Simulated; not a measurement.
## AlHClF: molecular dynamics

- system: AlHClF
- method: RKS r2SCAN/def2-SVP

One setting was made poor on purpose. It belongs to a series of runs on one base structure; here: dynamics from the start. Figures and captions count atoms from 1; the log counts them from 0 in places.

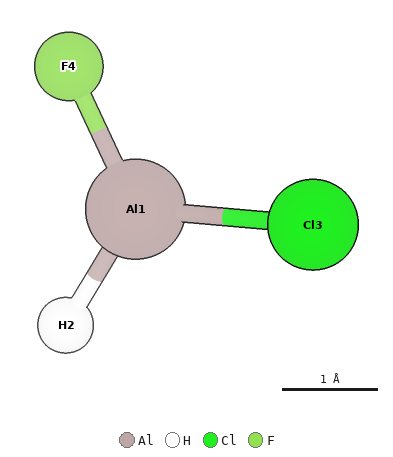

Fig. 1: The input geometry (ball-and-stick view, seen at a tilt; atoms are numbered from 1 in the order of the input). Sticks mark near contacts. Bond lengths as drawn: Al–Cl 2.09 Å, Al–F 1.66 Å and Al–H 1.56 Å.

**Input**
```yaml
crystal:
  periodic: [false, false, false]
  atoms:
    - { symbol: Al, position_ang: [0.034988, 0.0, -0.003426] }
    - { symbol: H, position_ang: [0.000617, 0.0, 1.56046] }
    - { symbol: Cl, position_ang: [1.816605, 0.0, -1.095001] }
    - { symbol: F, position_ang: [-1.38451, 0.0, -0.862033] }
basis:
  gaussian: { orbitals: def2-SVP }
hamiltonian:
  xc: r2scan
md:
  timestep: 3.0
  n_steps: 40
  ensemble: nvt_langevin
  temperature: 400.0
  initial_velocities: maxwell_boltzmann
  seed: 179402
  friction: 0.01
```

Run as:
```bash
dft run input.yaml --threads 1 --pin off --max-ram 2048MiB --backend cpu --events-out ev --progress --plain --runs-dir out
```

**The program's output**
```
Engine: dft, aarch64-unknown-linux-gnu
Functional definition: r2SCAN
  parameter k0 = 0.174
  parameter k1 = 0.065
  parameter a1 = 4.9479
  exchange = r2scan_x(k0 = k0, k1 = k1, a1 = a1)
  correlation = r2scan_c
594 factors; their error is unknown
mean field evaluation 1: about -21843.3878 eV, gradient 3.7e1 eV
mean field evaluation 2: about -21835.7324 eV, gradient 7.8e1 eV
mean field evaluation 4: about -21845.6341 eV, gradient 2.2e0 eV
mean field evaluation 8: about -21845.6495 eV, gradient 2.3e-2 eV
mean field evaluation 16: about -21845.6115 eV, gradient 3.5e-5 eV
mean field -21845.61145418 eV, -802.8114134539 hartree, gradient 3.5e-5 eV, S^2 0.000000; 0 other end points of the search recorded, 0 dependent functions left out
the calculation of the forces begins
reference -21845.61146423 eV, -802.8114138231 hartree; 20, 20 occupied and 35, 35 virtual orbitals, 594 factors
md step     0: t =     0.00 fs  T =   300.0 K  F+E_penalty+E_count = -21845.61145418 eV  E_kin = 0.155112 eV  (25 SCF iters)
these checks for a lower state are left out or cut short: starts, cluster_reference, orbital_swaps, neighbouring_geometries, increment
594 factors; their error is unknown
mean field -21845.59597252 eV, -802.8108445132 hartree, gradient 9.5e-6 eV, S^2 0.000000; 0 other end points of the search recorded, 0 dependent functions left out
[... from here on the field's lines of each further geometry are left out, up to the last ...]
md step     1: t =     3.00 fs  T =   289.6 K  F+E_penalty+E_count = -21845.59597252 eV  E_kin = 0.149742 eV  (27 SCF iters)
md step     2: t =     6.00 fs  T =   211.6 K  F+E_penalty+E_count = -21845.55808350 eV  E_kin = 0.109424 eV  (26 SCF iters)
md step     3: t =     9.00 fs  T =   170.0 K  F+E_penalty+E_count = -21845.52241003 eV  E_kin = 0.087899 eV  (28 SCF iters)
md step     4: t =    12.00 fs  T =   135.8 K  F+E_penalty+E_count = -21845.50491381 eV  E_kin = 0.070226 eV  (29 SCF iters)
md step     5: t =    15.00 fs  T =   169.3 K  F+E_penalty+E_count = -21845.51774207 eV  E_kin = 0.087522 eV  (29 SCF iters)
md step     6: t =    18.00 fs  T =   256.2 K  F+E_penalty+E_count = -21845.55430103 eV  E_kin = 0.132491 eV  (27 SCF iters)
md step     7: t =    21.00 fs  T =   322.2 K  F+E_penalty+E_count = -21845.59263959 eV  E_kin = 0.166601 eV  (26 SCF iters)
md step     8: t =    24.00 fs  T =   379.5 K  F+E_penalty+E_count = -21845.60875895 eV  E_kin = 0.196224 eV  (27 SCF iters)
md step     9: t =    27.00 fs  T =   336.8 K  F+E_penalty+E_count = -21845.59435054 eV  E_kin = 0.174130 eV  (27 SCF iters)
md step    10: t =    30.00 fs  T =   258.4 K  F+E_penalty+E_count = -21845.56800306 eV  E_kin = 0.133623 eV  (29 SCF iters)
md step    11: t =    33.00 fs  T =   205.0 K  F+E_penalty+E_count = -21845.55047567 eV  E_kin = 0.105968 eV  (28 SCF iters)
md step    12: t =    36.00 fs  T =   256.6 K  F+E_penalty+E_count = -21845.54146948 eV  E_kin = 0.132670 eV  (30 SCF iters)
md step    13: t =    39.00 fs  T =   235.8 K  F+E_penalty+E_count = -21845.54312253 eV  E_kin = 0.121939 eV  (28 SCF iters)
md step    14: t =    42.00 fs  T =   378.8 K  F+E_penalty+E_count = -21845.55655339 eV  E_kin = 0.195862 eV  (28 SCF iters)
md step    15: t =    45.00 fs  T =   409.4 K  F+E_penalty+E_count = -21845.57220513 eV  E_kin = 0.211692 eV  (28 SCF iters)
md step    16: t =    48.00 fs  T =   388.6 K  F+E_penalty+E_count = -21845.58324792 eV  E_kin = 0.200923 eV  (27 SCF iters)
md step    17: t =    51.00 fs  T =   472.7 K  F+E_penalty+E_count = -21845.59190891 eV  E_kin = 0.244410 eV  (27 SCF iters)
md step    18: t =    54.00 fs  T =   456.1 K  F+E_penalty+E_count = -21845.57578838 eV  E_kin = 0.235798 eV  (25 SCF iters)
md step    19: t =    57.00 fs  T =   387.2 K  F+E_penalty+E_count = -21845.53903106 eV  E_kin = 0.200213 eV  (26 SCF iters)
md step    20: t =    60.00 fs  T =   453.0 K  F+E_penalty+E_count = -21845.50065093 eV  E_kin = 0.234210 eV  (26 SCF iters)
md step    21: t =    63.00 fs  T =   481.6 K  F+E_penalty+E_count = -21845.48510404 eV  E_kin = 0.249000 eV  (27 SCF iters)
md step    22: t =    66.00 fs  T =   556.4 K  F+E_penalty+E_count = -21845.50589593 eV  E_kin = 0.287667 eV  (28 SCF iters)
md step    23: t =    69.00 fs  T =   590.6 K  F+E_penalty+E_count = -21845.50956432 eV  E_kin = 0.305387 eV  (28 SCF iters)
md step    24: t =    72.00 fs  T =   556.0 K  F+E_penalty+E_count = -21845.49979142 eV  E_kin = 0.287460 eV  (26 SCF iters)
md step    25: t =    75.00 fs  T =   541.6 K  F+E_penalty+E_count = -21845.45821797 eV  E_kin = 0.280003 eV  (27 SCF iters)
md step    26: t =    78.00 fs  T =   373.7 K  F+E_penalty+E_count = -21845.39986222 eV  E_kin = 0.193202 eV  (28 SCF iters)
md step    27: t =    81.00 fs  T =   499.6 K  F+E_penalty+E_count = -21845.40706012 eV  E_kin = 0.258315 eV  (28 SCF iters)
md step    28: t =    84.00 fs  T =   612.9 K  F+E_penalty+E_count = -21845.41890847 eV  E_kin = 0.316902 eV  (28 SCF iters)
md step    29: t =    87.00 fs  T =   688.8 K  F+E_penalty+E_count = -21845.42474807 eV  E_kin = 0.356130 eV  (27 SCF iters)
md step    30: t =    90.00 fs  T =   838.5 K  F+E_penalty+E_count = -21845.47266598 eV  E_kin = 0.433545 eV  (27 SCF iters)
md step    31: t =    93.00 fs  T =   787.4 K  F+E_penalty+E_count = -21845.42176890 eV  E_kin = 0.407096 eV  (28 SCF iters)
md step    32: t =    96.00 fs  T =   904.9 K  F+E_penalty+E_count = -21845.39232887 eV  E_kin = 0.467893 eV  (27 SCF iters)
md step    33: t =    99.00 fs  T =   847.2 K  F+E_penalty+E_count = -21845.36906465 eV  E_kin = 0.438022 eV  (28 SCF iters)
md step    34: t =   102.00 fs  T =   664.1 K  F+E_penalty+E_count = -21845.27751739 eV  E_kin = 0.343386 eV  (27 SCF iters)
md step    35: t =   105.00 fs  T =   642.9 K  F+E_penalty+E_count = -21845.28355206 eV  E_kin = 0.332385 eV  (28 SCF iters)
md step    36: t =   108.00 fs  T =   578.0 K  F+E_penalty+E_count = -21845.29941412 eV  E_kin = 0.298840 eV  (29 SCF iters)
md step    37: t =   111.00 fs  T =   681.7 K  F+E_penalty+E_count = -21845.33580113 eV  E_kin = 0.352490 eV  (25 SCF iters)
md step    38: t =   114.00 fs  T =   879.6 K  F+E_penalty+E_count = -21845.46518621 eV  E_kin = 0.454797 eV  (27 SCF iters)
md step    39: t =   117.00 fs  T =   934.9 K  F+E_penalty+E_count = -21845.54847220 eV  E_kin = 0.483377 eV  (26 SCF iters)
the calculation of the forces begins
reference -21845.56252673 eV, -802.8096154031 hartree; 20, 20 occupied and 35, 35 virtual orbitals, 594 factors
594 factors; their error is unknown
mean field -21845.56251666 eV, -802.8096150332 hartree, gradient 1.4e-5 eV, S^2 0.000000; 1 other end points of the search recorded, 0 dependent functions left out
the calculation of the forces begins
reference -21845.56252673 eV, -802.8096154031 hartree; 20, 20 occupied and 35, 35 virtual orbitals, 594 factors
md step    40: t =   120.00 fs  T =   793.7 K  F+E_penalty+E_count = -21845.56251666 eV  E_kin = 0.410355 eV  (25 SCF iters)
```

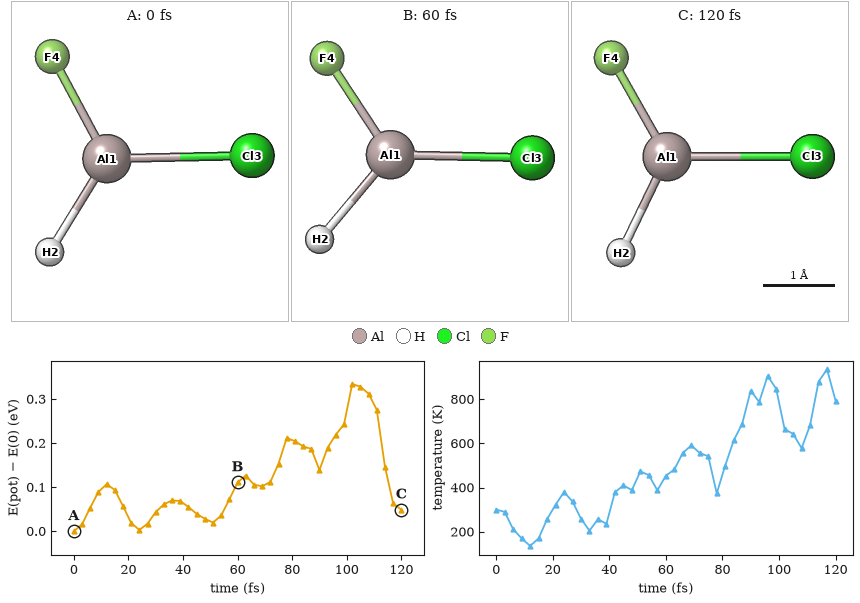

Fig. 2: Frames of the molecular dynamics (ball-and-stick, seen on its broad side) above the curves, on which the letters mark them. The trajectory kept here has 41 frames over 120 fs. The temperature starts at 300 K, ranges from 136 to 935 K and averages 662 K over the second half. The potential energy ends 0.049 eV above its first value. After an unweighted best fit of the last frame on the first, the root-mean-square displacement is 0.06 Å.

```
Total energy: -21845.56252673 eV, -802.8096154031 hartree
Atom 0 at     0.268211    -0.028647    -0.377367 Å, force     1.079239     0.215577    -0.103829 eV/Å
Atom 1 at     0.390825     0.595618     1.007925 Å, force    -0.176483     0.253540     0.618118 eV/Å
Atom 2 at     1.991730     0.004888    -1.559268 Å, force    -0.043009    -0.047522    -0.158290 eV/Å
Atom 3 at    -1.076808    -0.758921    -0.930373 Å, force    -0.859747    -0.421595    -0.355998 eV/Å
Dipole moment:    -0.045619     0.108645     0.203350 e Å
```

**Trajectory as extended XYZ (Å, eV, eV/Å), 22 of the 41 frames kept, from step=0 to step=40**
```
4
Properties=species:S:1:pos:R:3:forces:R:3 step=0 time_fs=0.0 energy=-21845.61145 temperature=300.0
Al    0.0350    0.0000   -0.0034   -0.0016   0.0000  -0.0005
H     0.0006    0.0000    1.5605    0.0008   0.0000   0.0004
Cl    1.8166    0.0000   -1.0950    0.0002   0.0000   0.0002
F    -1.3845    0.0000   -0.8620    0.0006   0.0000  -0.0001
4
Properties=species:S:1:pos:R:3:forces:R:3 step=2 time_fs=6.0 energy=-21845.55808 temperature=211.6
Al    0.0551   -0.0007   -0.0093   -0.7488   0.0176   0.6263
H    -0.1968    0.0200    1.5485    0.3847  -0.0046  -0.1069
Cl    1.8000    0.0184   -1.0978    0.5273   0.0010  -0.1910
F    -1.3703   -0.0286   -0.8451   -0.1632  -0.0139  -0.3284
4
Properties=species:S:1:pos:R:3:forces:R:3 step=4 time_fs=12.0 energy=-21845.50491 temperature=135.8
Al    0.0703    0.0054   -0.0173   -1.3762  -0.0217   0.5571
H    -0.2567    0.0345    1.5123    0.4950   0.0157   0.1585
Cl    1.7932    0.0413   -1.1041    0.8635   0.0183  -0.3714
F    -1.3706   -0.0613   -0.8368    0.0177  -0.0123  -0.3441
4
Properties=species:S:1:pos:R:3:forces:R:3 step=6 time_fs=18.0 energy=-21845.55430 temperature=256.2
Al    0.0668    0.0137   -0.0198   -1.1404  -0.0463   0.6109
H    -0.1638    0.0617    1.5372    0.3601   0.0206  -0.0661
Cl    1.7947    0.0625   -1.1120    0.7215   0.0276  -0.3394
F    -1.3735   -0.1001   -0.8386    0.0587  -0.0020  -0.2054
4
Properties=species:S:1:pos:R:3:forces:R:3 step=8 time_fs=24.0 energy=-21845.60876 temperature=379.5
Al    0.0451    0.0202   -0.0206    0.1642  -0.0701   0.3036
H     0.0315    0.0580    1.5530    0.0005   0.0327  -0.1386
Cl    1.8123    0.0836   -1.1287    0.0314   0.0270  -0.0339
F    -1.3760   -0.1352   -0.8475   -0.1962   0.0104  -0.1311
4
Properties=species:S:1:pos:R:3:forces:R:3 step=10 time_fs=30.0 energy=-21845.56800 temperature=258.4
Al    0.0339    0.0172   -0.0275    0.9380  -0.1717  -0.3770
H     0.2023   -0.0077    1.5186   -0.2635   0.0669   0.1578
Cl    1.8400    0.1016   -1.1487   -0.5391   0.0381   0.1843
F    -1.3834   -0.1650   -0.8598   -0.1355   0.0666   0.0350
4
Properties=species:S:1:pos:R:3:forces:R:3 step=11 time_fs=33.0 energy=-21845.55048 temperature=205.0
Al    0.0371    0.0143   -0.0344    0.8841  -0.2520  -0.5068
H     0.2361   -0.0431    1.5110   -0.3112   0.0863   0.1139
Cl    1.8514    0.1081   -1.1570   -0.6482   0.0497   0.2225
F    -1.3859   -0.1823   -0.8689    0.0753   0.1160   0.1703
4
Properties=species:S:1:pos:R:3:forces:R:3 step=13 time_fs=39.0 energy=-21845.54312 temperature=235.8
Al    0.0464    0.0065   -0.0563    0.8732  -0.2928  -0.3923
H     0.2407   -0.0552    1.5035   -0.3221   0.1018  -0.0906
Cl    1.8709    0.1204   -1.1744   -0.7528   0.0433   0.2702
F    -1.3799   -0.2215   -0.8856    0.2016   0.1477   0.2127
4
Properties=species:S:1:pos:R:3:forces:R:3 step=15 time_fs=45.0 energy=-21845.57221 temperature=409.4
Al    0.0624   -0.0068   -0.0941    0.5261  -0.3089   0.0611
H     0.1484   -0.0666    1.4936   -0.1574   0.1209  -0.3631
Cl    1.8786    0.1368   -1.1928   -0.5937   0.0386   0.2106
F    -1.3700   -0.2630   -0.9041    0.2250   0.1494   0.0914
4
Properties=species:S:1:pos:R:3:forces:R:3 step=17 time_fs=51.0 energy=-21845.59191 temperature=472.7
Al    0.0821   -0.0241   -0.1444   -0.0451  -0.2058   0.2580
H     0.0278   -0.0256    1.4311    0.0857   0.0875  -0.1539
Cl    1.8834    0.1480   -1.2089   -0.2447   0.0241   0.0242
F    -1.3639   -0.2954   -0.9197    0.2041   0.0942  -0.1282
4
Properties=species:S:1:pos:R:3:forces:R:3 step=19 time_fs=57.0 energy=-21845.53903 temperature=387.2
Al    0.1130   -0.0413   -0.1939   -0.7681  -0.0192   0.5858
H    -0.1041    0.0671    1.3461    0.3526   0.0493   0.1843
Cl    1.8837    0.1584   -1.2260    0.3627   0.0194  -0.2958
F    -1.3505   -0.3173   -0.9183    0.0528  -0.0495  -0.4743
4
Properties=species:S:1:pos:R:3:forces:R:3 step=21 time_fs=63.0 energy=-21845.48510 temperature=481.6
Al    0.1376   -0.0625   -0.2412   -1.0341   0.3185   1.4323
H    -0.1055    0.1922    1.3136    0.4525  -0.1010  -0.2557
Cl    1.8946    0.1667   -1.2497    0.7138  -0.0090  -0.5334
F    -1.3371   -0.3443   -0.9219   -0.1322  -0.2084  -0.6432
4
Properties=species:S:1:pos:R:3:forces:R:3 step=23 time_fs=69.0 energy=-21845.50956 temperature=590.6
Al    0.1423   -0.0777   -0.2691   -0.0201   0.4976   0.3949
H     0.0984    0.3336    1.2030    0.0434  -0.0289   0.6484
Cl    1.9179    0.1639   -1.2844    0.3750  -0.1422  -0.4787
F    -1.3243   -0.3771   -0.9376   -0.3983  -0.3265  -0.5645
4
Properties=species:S:1:pos:R:3:forces:R:3 step=25 time_fs=75.0 energy=-21845.45822 temperature=541.6
Al    0.1443   -0.0882   -0.2807    0.8064   0.9458   0.8109
H     0.3651    0.4670    1.1967   -0.4507  -0.3921  -0.1657
Cl    1.9420    0.1493   -1.3172   -0.0577  -0.2723  -0.4023
F    -1.3159   -0.4193   -0.9556   -0.2980  -0.2814  -0.2430
4
Properties=species:S:1:pos:R:3:forces:R:3 step=27 time_fs=81.0 energy=-21845.40706 temperature=499.6
Al    0.1558   -0.0860   -0.2775    0.5521   0.6676   0.1867
H     0.5083    0.4635    1.1850   -0.6910  -0.3913  -0.1949
Cl    1.9654    0.1331   -1.3479   -0.4154  -0.2911  -0.2639
F    -1.3190   -0.4750   -0.9662    0.5544   0.0147   0.2721
4
Properties=species:S:1:pos:R:3:forces:R:3 step=29 time_fs=87.0 energy=-21845.42475 temperature=688.8
Al    0.1761   -0.0722   -0.2715   -0.4481  -0.3859  -1.8115
H     0.4295    0.3108    1.1604   -0.2807   0.1445   1.0729
Cl    1.9903    0.1151   -1.3895   -0.7719  -0.1885   0.0722
F    -1.3205   -0.5364   -0.9747    1.5008   0.4299   0.6664
4
Properties=species:S:1:pos:R:3:forces:R:3 step=30 time_fs=90.0 energy=-21845.47267 temperature=838.5
Al    0.1862   -0.0639   -0.2755   -0.5450  -0.4281  -0.7652
H     0.3429    0.2326    1.2682   -0.2497  -0.0446  -0.1979
Cl    2.0014    0.1064   -1.4131   -0.9205  -0.1123   0.2822
F    -1.3138   -0.5638   -0.9762    1.7152   0.5850   0.6809
4
Properties=species:S:1:pos:R:3:forces:R:3 step=32 time_fs=96.0 energy=-21845.39233 temperature=904.9
Al    0.2083   -0.0475   -0.2851   -0.8596  -0.8936   0.0127
H     0.0966    0.0552    1.3531    0.2907   0.1625  -0.9980
Cl    2.0194    0.0833   -1.4587   -1.0694   0.0223   0.5970
F    -1.2769   -0.6094   -0.9658    1.6383   0.7089   0.3883
4
Properties=species:S:1:pos:R:3:forces:R:3 step=34 time_fs=102.0 energy=-21845.27752 temperature=664.1
Al    0.2271   -0.0392   -0.2967   -0.3443  -1.1206  -1.5809
H    -0.0879   -0.0727    1.1790    0.4799   0.4717   1.1191
Cl    2.0231    0.0584   -1.5002   -1.0393   0.1270   0.7385
F    -1.2146   -0.6537   -0.9455    0.9037   0.5219  -0.2767
4
Properties=species:S:1:pos:R:3:forces:R:3 step=36 time_fs=108.0 energy=-21845.29941 temperature=578.0
Al    0.2370   -0.0391   -0.3335    0.7320  -0.4311   1.0083
H    -0.0934   -0.0226    1.2625    0.7751   0.4706  -0.5940
Cl    2.0155    0.0385   -1.5291   -0.8113   0.1578   0.5851
F    -1.1438   -0.6825   -0.9224   -0.6957  -0.1973  -0.9994
4
Properties=species:S:1:pos:R:3:forces:R:3 step=38 time_fs=114.0 energy=-21845.46519 temperature=879.6
Al    0.2493   -0.0325   -0.3617    1.5566   0.3150   1.2973
H     0.1102    0.2407    1.2194    0.3475   0.2060  -0.5820
Cl    2.0035    0.0206   -1.5490   -0.4882   0.1186   0.2803
F    -1.0973   -0.7189   -0.9158   -1.4159  -0.6396  -0.9957
4
Properties=species:S:1:pos:R:3:forces:R:3 step=40 time_fs=120.0 energy=-21845.56252 temperature=793.7
Al    0.2682   -0.0286   -0.3774    1.0792   0.2156  -0.1038
H     0.3908    0.5956    1.0079   -0.1765   0.2535   0.6181
Cl    1.9917    0.0049   -1.5593   -0.0430  -0.0475  -0.1583
F    -1.0768   -0.7589   -0.9304   -0.8597  -0.4216  -0.3560
```

**Summary**

```tsv
quantity	value
outcome	finished
mean temperature over the second half	662 K
trajectory	40 steps, 120 fs
ensemble	nvt_langevin
temperature in the input	400.0 K
time step	3.0 fs
potential energy (last step)	−21845.5625 eV
mean-field energy (last step)	−21845.5625 eV
largest force (length of the vector) (last step)	1.105 eV/Å
hardware	1 thread of Arm Neoverse V2, 24 GiB of memory available, shared host
wall time	1.7 min
peak memory	0.11 GiB
```

**Remarks**

A deliberately poor setting: time step. So short a trajectory is not equilibrated. The logged temperature at the start can lie below the typed one, since it is counted over all degrees of freedom. The mean temperature stays far from the 400 K of the thermostat over the second half: the run isn't equilibrated.
